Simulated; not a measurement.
# Cu(100) / 4.0 Å vacuum / Rh(100): current against voltage

How does Cu(100) / 4.0 Å vacuum / Rh(100) conduct as the bias rises, and where does the voltage fall?

Method: plane-wave DFT, PBEsol, PAW files; density and current solved under bias between two reservoirs (Landauer), atoms on ideal sites; PAW set soft_1.

### 1. The starting structure

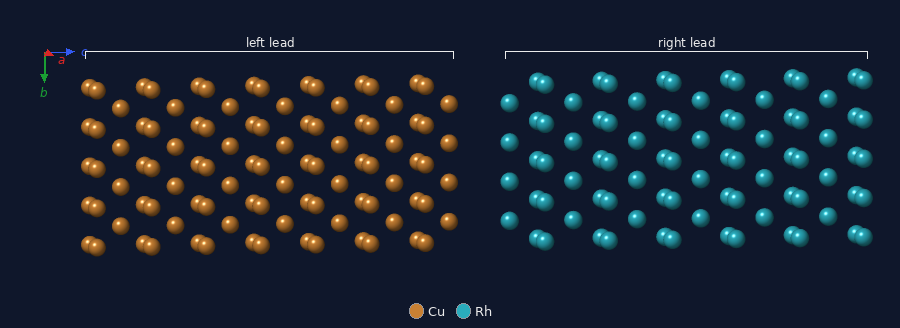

The starting structure, seen from the side, with the c axis across the page (copper orange, rhodium blue). 1×4×1 cells are drawn. Some periodic images of atoms are drawn too.

The cell holds 26 atoms: 14 Cu and 12 Rh. Cell: a = 2.556 Å, b = 2.556 Å, c = 64.648 Å, α = 90.0°, β = 90.0°, γ = 90.0°. It derives from Cu and Rh. Regions: left lead, 14 atoms (14 Cu); right lead, 12 atoms (12 Rh). Vacuum lies along c.

### 2. The bias sweep

The density is solved on a 8×8 mesh with one point along the slab's normal, since vacuum closes the cell; the transmission takes a finer 16×16 mesh, because tunnelling weighs small parts of the zone. The current is taken at 300 K, and the energy step of 0.036 eV resolves that Fermi function; the density is filled with the wider smearing of 0.1 eV, which the coarser mesh needs. The outer part of each lead acts as a reservoir. Both signs of the bias are run because the two electrodes differ.

Input file input.yaml:

```yaml
crystal:
  lattice:
    - [2.5561627297, 0.0, 0.0]
    - [0.0, 2.5561627297, 0.0]
    - [0.0, 0.0, 64.6481961498]
  atoms:
    - { symbol: Cu, position: [0.0, 0.0, 0.1082783499] }
    - { symbol: Cu, position: [0.5, 0.5, 0.1362370573] }
    - { symbol: Cu, position: [0.0, 0.0, 0.1641957646] }
    - { symbol: Cu, position: [0.5, 0.5, 0.192154472] }
    - { symbol: Cu, position: [0.0, 0.0, 0.2201131794] }
    - { symbol: Cu, position: [0.5, 0.5, 0.2480718868] }
    - { symbol: Cu, position: [0.0, 0.0, 0.2760305942] }
    - { symbol: Cu, position: [0.5, 0.5, 0.3039893016] }
    - { symbol: Cu, position: [0.0, 0.0, 0.331948009] }
    - { symbol: Cu, position: [0.5, 0.5, 0.3599067164] }
    - { symbol: Cu, position: [0.0, 0.0, 0.3878654238] }
    - { symbol: Cu, position: [0.5, 0.5, 0.4158241312] }
    - { symbol: Cu, position: [0.0, 0.0, 0.4437828386] }
    - { symbol: Cu, position: [0.5, 0.5, 0.471741546] }
    - { symbol: Rh, position: [0.5, 0.5, 0.5336148888] }
    - { symbol: Rh, position: [0.0, 0.0, 0.5661700489] }
    - { symbol: Rh, position: [0.5, 0.5, 0.5987252091] }
    - { symbol: Rh, position: [0.0, 0.0, 0.6312803692] }
    - { symbol: Rh, position: [0.5, 0.5, 0.6638355293] }
    - { symbol: Rh, position: [0.0, 0.0, 0.6963906894] }
    - { symbol: Rh, position: [0.5, 0.5, 0.7289458495] }
    - { symbol: Rh, position: [0.0, 0.0, 0.7615010097] }
    - { symbol: Rh, position: [0.5, 0.5, 0.7940561698] }
    - { symbol: Rh, position: [0.0, 0.0, 0.8266113299] }
    - { symbol: Rh, position: [0.5, 0.5, 0.85916649] }
    - { symbol: Rh, position: [0.0, 0.0, 0.8917216501] }
kpoints:
  mp_grid: { grid: [8, 8, 1] }
hamiltonian:
  xc: pbesol
  pseudopotentials: { kind: paw, paw: { folder: soft_1 }, xc_functional: pbe }
scf:
  occupations: { method: fermi_dirac, width: 0.1 }
  max_iter: 80
output:
  current_voltage:
    leads: [[6, 8], [19, 21]]
    bias: [0.8, -0.8, 1.6, -1.6]
    kmesh: [16, 16]
    de: 0.036
    electrode_ends: [13, 14]
  write_potential: true
  write_density: true
  volumetric_format: npy
  elf: true
```

Started as:

```
> dft run input.yaml --threads 4 --pin off --max-ram 15360MiB --backend cpu --events-out ev --progress --plain --runs-dir out
```

Numbers of over 12 decimals in the logs are rounded to 6 here.

What it wrote:

```text
Engine: dft, aarch64-unknown-linux-gnu
Pseudopotentials: kind: paw
Pseudopotential: Cu, paw, valence charge 19, recommended cutoff 420 eV (normal), soft_1/Cu.paw
Pseudopotential: Rh, paw, valence charge 17, recommended cutoff 420 eV (normal), soft_1/Rh.paw
Functional definition: PBEsol
  exchange = pbesol_x
  correlation = pbesol_c
Crystal: 26 atoms, lattice volume = 422.409 Å³
Basis set: ecut = 420 eV, 8309 PW (Γ)
Bands: 282, of which v1, the nominal top of the filled ones, is band 235 counted from 1 (234 counted from 0)
Symmetry: 8 space group operations
Space group: P4mm (ITA 99), of the structure as read, at distance tolerance 7.5e-5 Å
k-points: 15 of 64
Non-local potential: Cu, projectors of the file, l = 0: 3, l = 1: 2, l = 2: 3, l = 3: 1
Non-local potential: Rh, projectors of the file, l = 0: 3, l = 1: 2, l = 2: 2, l = 3: 1
PAW form: soft (Blöchl's): semilocal exchange-correlation on the pseudo side does not see the compensation charge
PAW frozen core: Cu, regenerated for the run's functional, and the local potential with it (the file was generated under x = pbe(κ = 0.804, μ = 0.219515), c = pbe(β = 0.066725))
PAW frozen core: Rh, regenerated for the run's functional, and the local potential with it (the file was generated under x = pbe(κ = 0.804, μ = 0.219515), c = pbe(β = 0.066725))
PAW one-centre angular grid: Cu, 590 points (default); XC on 64 Gauss nodes
PAW one-centre angular grid: Rh, 590 points (default); XC on 64 Gauss nodes
Initial density: superposition of atomic densities (neutral atoms: chi_scale 0, normalization atom)
Initial wavefunctions: pseudopotential atomic-orbital guess
Functional: x = pbesol(κ = 0.804, μ = 0.123457), c = pbesol(β = 0.046)
SCF iter   1: F=—  HF=-168332.466897 eV  |F-HF|=—  |Δ(HF+E_count)|=         —  Δρ=3.65e-1  dr2=1.90e4  ethr=3.10e-3  ⟨swp⟩=5.7  Hψ=15183  notcnv=0  defer=179
preconditioner: auto → LDOS  [metal: Δε(μ)=0.002 eV  Ē_g=7.420 eV  σ=0.100 eV  W_gap=0.00  n_scr=164 (ndim 8)  ℏωp=29.2 eV  f_vac=0.199  D(μ)=63.53/eV (n_scr^D=950)  β→1.0]
SCF iter   2: F=—  HF=-168448.581709 eV  |F-HF|=—  |Δ(HF+E_count)|=    1.16e2  Δρ=3.68e-1  dr2=1.51e4  ethr=3.10e-3  ⟨swp⟩=4.1  Hψ=13433  notcnv=0  defer=333
SCF iter   3: F=—  HF=-168369.581674 eV  |F-HF|=—  |Δ(HF+E_count)|=    7.90e1  Δρ=2.35e-1  dr2=4.83e4  ethr=3.10e-3  ⟨swp⟩=3.8  Hψ=9813  notcnv=0  defer=474  recentre
SCF iter   4: F=—  HF=-168360.419951 eV  |F-HF|=—  |Δ(HF+E_count)|=    9.16e0  Δρ=2.45e-1  dr2=4.76e3  ethr=3.10e-3  ⟨swp⟩=2.3  Hψ=8302  notcnv=0  defer=403
SCF iter   5: F=—  HF=-168336.252746 eV  |F-HF|=—  |Δ(HF+E_count)|=    2.42e1  Δρ=4.82e-1  dr2=5.92e3  ethr=3.10e-3  ⟨swp⟩=4.3  Hψ=10953  notcnv=0  defer=422
SCF iter   6: F=—  HF=-168318.544987 eV  |F-HF|=—  |Δ(HF+E_count)|=    1.77e1  Δρ=1.12e-1  dr2=6.21e3  ethr=3.10e-3  ⟨swp⟩=3.8  Hψ=10289  notcnv=0  defer=316
SCF iter   7: F=—  HF=-168306.177936 eV  |F-HF|=—  |Δ(HF+E_count)|=    1.24e1  Δρ=7.02e-2  dr2=6.92e2  ethr=3.10e-3  ⟨swp⟩=2.2  Hψ=7191  notcnv=0  defer=313
SCF iter   8: F=—  HF=-168303.680129 eV  |F-HF|=—  |Δ(HF+E_count)|=    2.50e0  Δρ=2.51e-2  dr2=3.15e2  ethr=3.10e-3  ⟨swp⟩=2.0  Hψ=7302  notcnv=0  defer=349
SCF iter   9: F=—  HF=-168303.126579 eV  |F-HF|=—  |Δ(HF+E_count)|=   5.54e-1  Δρ=2.55e-2  dr2=3.05e1  ethr=3.10e-3  ⟨swp⟩=2.1  Hψ=5018  notcnv=0  defer=353
SCF iter  10: F=—  HF=-168303.390932 eV  |F-HF|=—  |Δ(HF+E_count)|=   2.64e-1  Δρ=3.52e-2  dr2=3.62e2  ethr=3.10e-3  ⟨swp⟩=2.2  Hψ=5541  notcnv=0  defer=350  recentre
[...]
SCF iter  14: F=—  HF=-168302.828140 eV  |F-HF|=—  |Δ(HF+E_count)|=   6.77e-3  Δρ=2.75e-3  dr2=7.39e-1  ethr=1.16e-4  ⟨swp⟩=2.0  Hψ=5166  notcnv=0  defer=353
SCF iter  15: F=—  HF=-168302.825571 eV  |F-HF|=—  |Δ(HF+E_count)|=   2.57e-3  Δρ=1.31e-3  dr2=1.45e-1  ethr=1.16e-4  ⟨swp⟩=1.2  Hψ=4709  notcnv=0  defer=351
[...]
SCF 1 converged in 23 iterations: F = -168302.825271 eV  dr2 = 5.80e-8
[...]
bias +0 V, iteration  1: dr2 1.25e-1 eV, mean Fermi level 13.9515 eV
bias +0 V, iteration  2: dr2 2.18e-2 eV, mean Fermi level 13.9512 eV
bias +0 V, iteration  3: dr2 2.39e-3 eV, mean Fermi level 13.9531 eV
bias +0 V, iteration  4: dr2 2.51e-3 eV, mean Fermi level 13.9535 eV
bias +0 V, iteration  5: dr2 3.07e-4 eV, mean Fermi level 13.9539 eV
bias +0 V, iteration  6: dr2 6.39e-5 eV, mean Fermi level 13.9543 eV
bias +0 V, iteration  7: dr2 1.02e-5 eV, mean Fermi level 13.9545 eV
bias +0 V, iteration  8: dr2 8.89e-7 eV, mean Fermi level 13.9547 eV
bias +0 V, iteration  9: dr2 1.48e-7 eV, mean Fermi level 13.9547 eV
bias +0 V, iteration 10: dr2 3.25e-8 eV, mean Fermi level 13.9547 eV
bias +0.8 V, iteration  1: dr2 7.60e2 eV, mean Fermi level 14.1978 eV
bias +0.8 V, iteration  2: dr2 3.26e2 eV, mean Fermi level 14.0883 eV
bias +0.8 V, iteration  3: dr2 1.11e1 eV, mean Fermi level 14.0183 eV
bias +0.8 V, iteration  4: dr2 1.94e0 eV, mean Fermi level 13.9569 eV
[...]
bias -1.6 V, iteration 11: dr2 6.51e-6 eV, mean Fermi level 13.9389 eV
bias -1.6 V, iteration 12: dr2 3.00e-6 eV, mean Fermi level 13.9389 eV
bias -1.6 V, iteration 13: dr2 1.21e-6 eV, mean Fermi level 13.9388 eV
bias -1.6 V, iteration 14: dr2 3.37e-7 eV, mean Fermi level 13.9388 eV
bias -1.6 V, iteration 15: dr2 3.91e-8 eV, mean Fermi level 13.9388 eV
transmission: 167 of 1665 steps passed
transmission: 333 of 1665 steps passed
[...]
transmission: 1800 of 1800 steps passed
WARN: The output density's exchange-correlation potential varies sharply where the density is thin. Do not read a vacuum level from v_tot or v_xc, or from such a field of the output density. On a cell that repeats whose density bears no net charge and no dipole along the vacuum's axis use v_es (v_loc + v_h of the components); under efield.dipole_correction with no amplitude use v_es + v_field, which holds any externa [...]
SCF converged after 23 iterations
Free energy (F): -168302.825271 eV
Harris-Foulkes:  -168302.825271 eV  (|F-HF|=5.71e-8)
Internal energy: -168301.938728 eV  (E = F + TS)
E sigma→0 (E₀):  -168302.382000 eV
Entropy (-TS):   -0.886544 eV (-34.098 meV/atom)
Fermi energy:    13.949748 eV
--- Per-component energies (eV) ---
  E_band       = -8456.657257
  E_kinetic    = 10111.055402
  E_local      = -1263195.488110  (includes V_loc(G=0)·N_el)
  E_nonlocal   = 16092.777186
  E_hartree    = 623320.192001
  E_xc         = -3361.652718
  E_vxc        = -4268.306097  (∫ρ·V_xc dr)
  E_paw        = -67387.390250  (= ΣΔE_a)
  E_vpaw       = -13837.206178  (= ΣTr[D̂ρ^β])
  E_aug_tail   = 0.016117  (compensation charges beyond the density's cutoff)
  E_ewald      = 516112.350400
  E_core_change = 6.201243  (= ΣΔE_core)
  E_smearing   = -0.886544  (= −TS)
  E_closure    = 0.000000  (closes the sum)
  Σ components = -168302.825271   (vs F -168302.825271, Δ=0.00e0)
--- Band table (eV; the first three rows and the last of 15) ---
  k-point 0: bands = [... 231 lower, 13.3466, 13.3466, 13.6549, 13.7518, 13.7518, 13.9220, 13.9668, 14.0364, ... 43 higher]
  k-point 1: bands = [... 231 lower, 13.1462, 13.1969, 13.4446, 13.4592, 13.6407, 13.6618, 13.7025, 13.7516, ... 43 higher]
  k-point 2: bands = [... 231 lower, 13.0422, 13.0531, 13.1786, 13.2146, 13.2161, 13.3492, 13.4244, 13.5844, ... 43 higher]
  k-point 14: bands = [... 231 lower, 15.7585, 15.8133, 15.8204, 15.9003, 15.9003, 16.1485, 16.1554, 16.4576, ... 43 higher]
--- Current–voltage curve ---
  leads      : [6, 8] from 7.00 to 30.50 and [19, 21] from 34.50 to 57.65 Å, reservoirs outside 21.95 and 42.92
  electrodes : end at 30.50 and 34.50 Å
  density    : 292 bands, filled at a thermal energy of 1.000e-1 eV; current at 300 K
  bias (V)   current (A)   every other point   every other energy   edges, levels   drop (V)   electrons moved   misfit (meV)   iterations
        +0      0.0000e0            0.0000e0             0.0000e0        0.0000e0     +0.000            0.00e0           71.8   10
      +0.8     1.4405e-5           1.3630e-5            1.4409e-5       2.1156e-8     +0.725           1.20e-2           82.6   14
      -0.8    -1.6462e-5          -1.6190e-5           -1.6423e-5       1.2650e-8     -0.710          -1.03e-2           47.5   12
      +1.6     2.8325e-5           2.7351e-5            2.8323e-5       3.1139e-8     +1.436           2.49e-2           84.0   24
      -1.6    -3.1231e-5          -3.1482e-5           -3.1211e-5       2.1228e-7     -1.415          -1.64e-2           45.9   15
  At 0 V the conductance is 1.9892e-5 S, 3.0444e14 S/m².
```

The job ended after 31 min (4 threads of Arm Neoverse V2, shared host; peak memory 3.9 GiB).

Numbers from this step:

```
free energy                               : -168302.8253 eV
energy at zero smearing                   : -168302.3820 eV
Fermi energy                              : 13.95 eV
conductance at 0 V                        : 3.04e14 S/m²
conductance at 0 V per cell               : 0.2567 G₀
current at 0.8 V                          : 1.44e-5 A
voltage drop at 0.8 V                     : 0.7247 V
current at -0.8 V                         : -1.65e-5 A
voltage drop at -0.8 V                    : -0.7097 V
current at 1.6 V                          : 2.83e-5 A
voltage drop at 1.6 V                     : 1.436 V
current at -1.6 V                         : -3.12e-5 A
voltage drop at -1.6 V                    : -1.415 V
cell area                                 : 6.534 Å²
I/V at the lowest positive bias, per cell : 0.2324 G₀
```

Cell area 6.534 Å². The current through one cell, I by bias:

```
bias (V)  current through one cell, I (μA)
   -1.60                             -31.2
   -0.80                             -16.5
    0.00                                 0
    0.80                              14.4
    1.60                              28.3
```

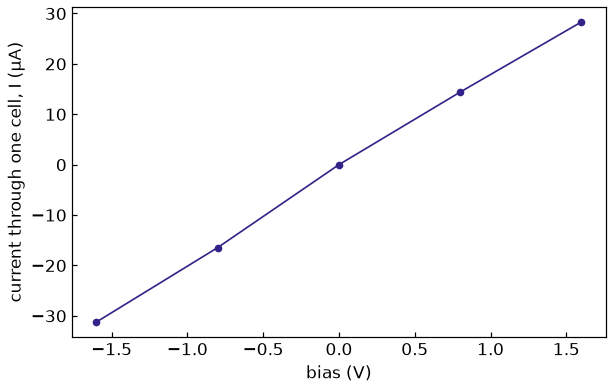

Current through one cell, I against bias.

Curves for up to five of the biases; the window between the two Fermi levels is ±V/2. Transmission per spin, zone mean against energy, zero at the mean Fermi level; read off at these points:

```
energy (eV)    0 V  0.8 V  -0.8 V  1.6 V  -1.6 V
      -1.00      -      -       -  0.282   0.155
      -0.80      -      -       -  0.231   0.206
      -0.60      -  0.228   0.251  0.224   0.192
      -0.54      -  0.253   0.211  0.230   0.218
      -0.40      -  0.242   0.263  0.203   0.239
      -0.25  0.235  0.236   0.274  0.215   0.281
      -0.20  0.260  0.240   0.249  0.207   0.258
      -0.04  0.258  0.221   0.251  0.221   0.276
       0.00  0.255  0.215   0.259  0.221   0.281
       0.14  0.256  0.235   0.282  0.222   0.260
       0.20  0.262  0.236   0.283  0.225   0.247
       0.40      -  0.239   0.276  0.241   0.243
       0.54      -  0.241   0.275  0.251   0.279
       0.60      -  0.246   0.274  0.256   0.275
       0.80      -      -       -  0.271   0.266
       1.00      -      -       -  0.287   0.268
```

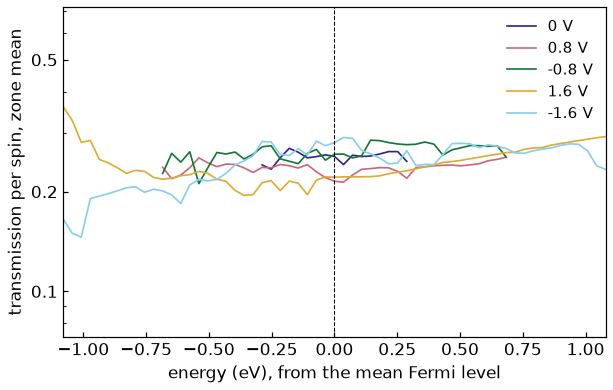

Transmission per spin, zone mean, plotted against energy.

Open channels of the leads at 0 V, zone mean against energy, zero at the Fermi level:

```
energy (eV)  channels left  channels right
     -0.288          0.895            2.09
     -0.252          0.863            2.03
     -0.216          0.863            1.98
     -0.180          0.879            1.96
     -0.144          0.895            1.95
     -0.108          0.895            2.01
     -0.072          0.895            2.06
     -0.036          0.895            2.16
      0.000          0.926            2.16
      0.036          0.926            2.16
      0.072          0.926            2.28
      0.108          0.926            2.28
      0.144          0.926            2.24
      0.180          0.926            2.29
      0.216          0.926            2.21
      0.252          0.926            1.98
      0.288          0.926            1.77
```

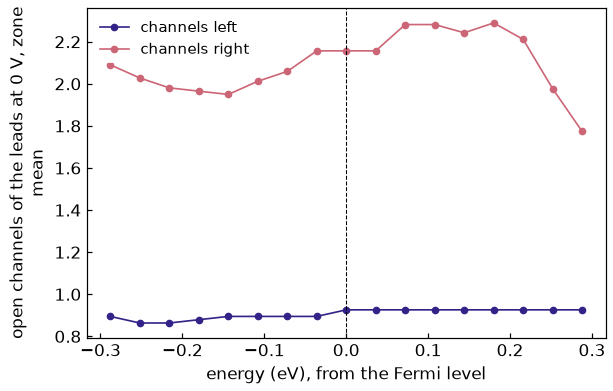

Open channels of the leads at 0 V, zone mean against energy.

The Hartree potential energy less that at 0 V, planar mean by z:

```
z (Å)  0.8 V (eV)  -0.8 V (eV)  1.6 V (eV)  -1.6 V (eV)
   10       0.400       -0.396       0.802       -0.800
   20       0.363       -0.356       0.708       -0.724
   30       0.290       -0.312       0.598       -0.450
   40      -0.358        0.350      -0.715        0.683
   50      -0.375        0.377      -0.747        0.757
   60      -0.330        0.335      -0.657        0.673
```

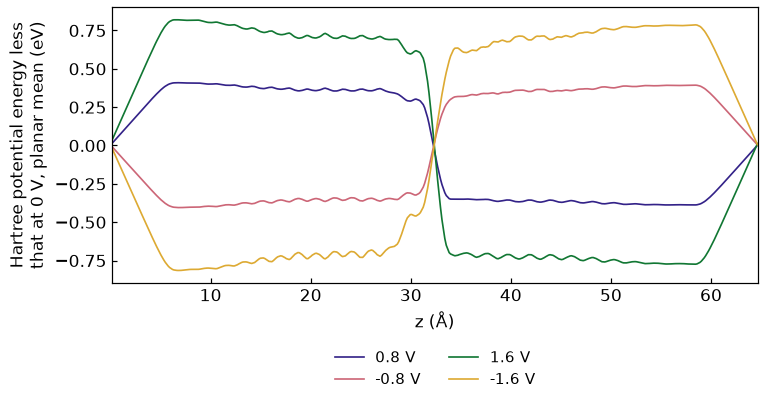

Hartree potential energy less that at 0 V, planar mean against z.

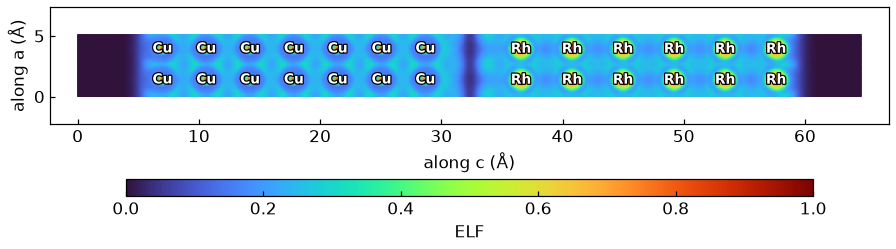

ELF in the ca plane at fractional y = 0.000, with atoms of Cu and Rh within 0.2 Å of it. It is the smooth field of the valence electrons, not physical close to the nuclei. The map starts off the cell's origin, so that atoms lie inside it.

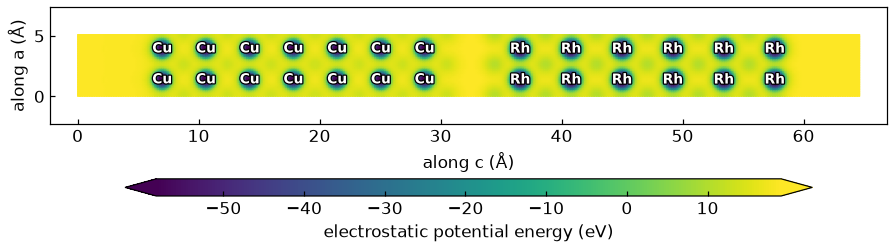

Electrostatic potential energy in the ca plane at fractional y = 0.000, with atoms of Cu and Rh within 0.2 Å of it. With pseudopotentials it is smooth inside the atoms' cores, unlike the true potential. The map starts off the cell's origin, so that atoms lie inside it.

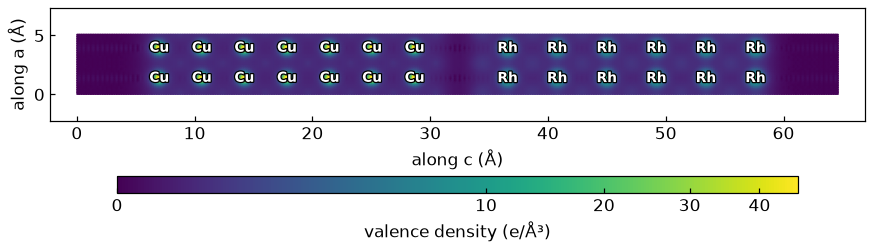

Valence density in the ca plane at fractional y = 0.000, with atoms of Cu and Rh within 0.2 Å of it. It is the smooth field of the valence electrons, not physical close to the nuclei. The map starts off the cell's origin, so that atoms lie inside it. The colour scale is stretched toward low values.

The biased cycles converged, and the potential of a lead differs from one period to the next by at most 84 meV, more than the few hundredths of an eV wanted.

By hand: at 1.6 V the transmission averages 0.229 per spin between −V/2 and V/2, so I ≈ G0 T V = 7.748×10⁻⁵ S × 0.229 × 1.6 V = 2.8e-5 A, against 2.8e-5 A from the program's sum.

### 3. Differences of the sweep

This step: plane-wave DFT, PBEsol, PAW files; density and current solved under bias between two reservoirs (Landauer), differences of the sweep; PAW set soft_1.

dI/dV by differences against bias:

```
bias (V)  dI/dV by differences (G0 a cell)
  -1.200                             0.238
  -0.400                             0.266
   0.400                             0.232
   1.200                             0.225
```

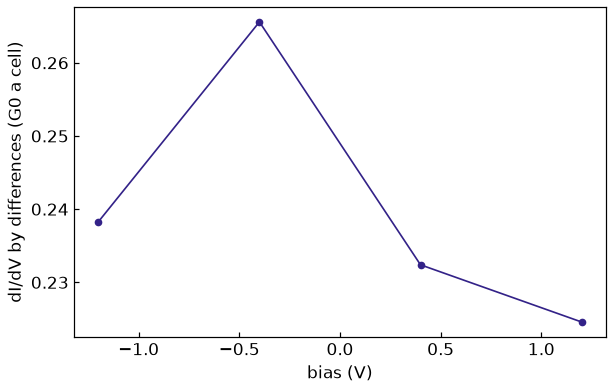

dI/dV by differences against bias.

Rectification, by row:

```
|V| (V)  I(+V) / |I(-V)|
    0.8            0.875
    1.6            0.907
```

### 4. Outcome

* conductance at 0 V: 3.0e14 S/m²
* current density at -1.6 V: -4.78e14 A/m²
* current density at -0.8 V: -2.52e14 A/m²
* current density at 0.8 V: 2.20e14 A/m²
* current density at 1.6 V: 4.34e14 A/m²
* voltage drop at 1.6 V: 1.44 V

The junction passes 4.3e14 A/m² at 1.6 V and has a conductance of 3.0e14 S/m² at 0 V. With 0.26 G0 per surface cell the junction lies between tunnelling and contact. 89.7 % of the bias falls between the cuts in the two leads at 1.6 V, the rest at the reservoirs. From 0.8 to 1.6 V in size, I/V changes by a factor of 0.98 on the positive branch (near linear) and 0.95 on the negative one (near linear). At ±1.6 V the current is 1.1 times larger when the upper lead has the higher Fermi level, and the half mesh gives the same sense (1.2). The leads' potential fails to repeat by up to 84 meV, more than the few hundredths of an eV wanted. On every other k-point the current differs by up to 5.4 % (at 0.8 V), a sign, though no proof, that the mesh serves. Rh(100) is compressed by 4.9 % in plane to fit Cu(100), at its own atomic volume. 1 further run is left out: refused by the program, or repeats without effect or without named leads.

[Logs are printed without paths, hosts, clocks, repeated set-up lines and the standing remarks that a program may print on its own settings, such as how far it seeks lower states.]

[Hosts, paths, dates, database ids (printed as entryN), source tags and the programs' standing remarks are cut or masked in the printed files.]
